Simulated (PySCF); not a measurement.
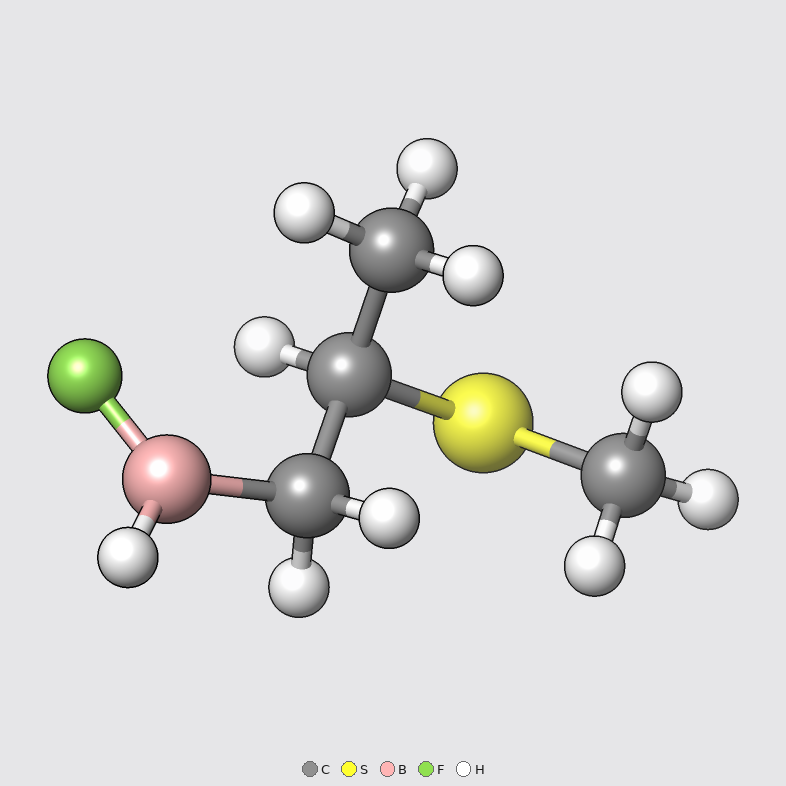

Computed geometry: GFN2-xTB optimisation. No frequency run is at hand to confirm it as a minimum. Level of theory: B3LYP/def2-SVPD, gas phase (PySCF 2.14.0). Excitations: vertical, linear response.

### Estimate the HOMO energy (Kohn–Sham orbital).

−6.06 eV.

### What is the mean static polarisability?

84.7 bohr³.

### What is the dipole moment?

1.87 D.

### What is the lowest vertical singlet excitation?

4.37 eV.

The geometry is semi-empirical. Around B such bond lengths and angles can be off by a tenth of an ångström or more and by several degrees, and values that hang on the shape move with them.

The TDDFT B3LYP/def2-SVPD run behind this (17 atoms in its input) took 1.9 min of wall time on one thread of Intel Xeon at 2.5 GHz, with a peak memory of 0.92 GiB. The host was shared with other jobs, which can slow a run.
